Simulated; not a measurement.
# SiS₂: crystal structure

SiS₂ (space group Fm3̄m, No. 225), with a = 5.840 Å. Cell and atoms were relaxed with PBEsol.

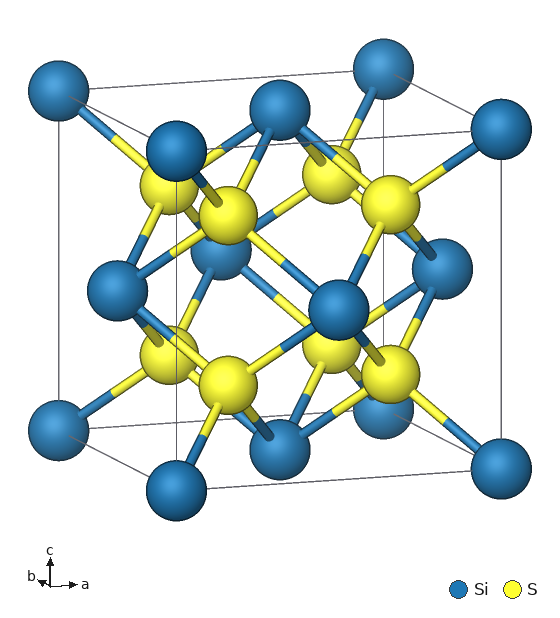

Thin lines mark the conventional cell.

Each Si has eight S neighbours, 2.53 Å away, at the corners of a regular cube. Each S has four Si neighbours, 2.53 Å away, at the corners of a regular tetrahedron. The bonds link all atoms into one three-dimensional net.

The conventional cell holds 4 formula units in 199.2 Å³, which makes a density of 3.07 g/cm³. The structure was constructed for the calculation and doesn't come from an experiment.

Run time: 1.2 s on 4 threads of AMD EPYC 9R45 (Zen 5), shared host (cell relaxation, PBEsol, SiS2, 3 atoms, k-mesh 12×12×12, cutoff 420 eV).
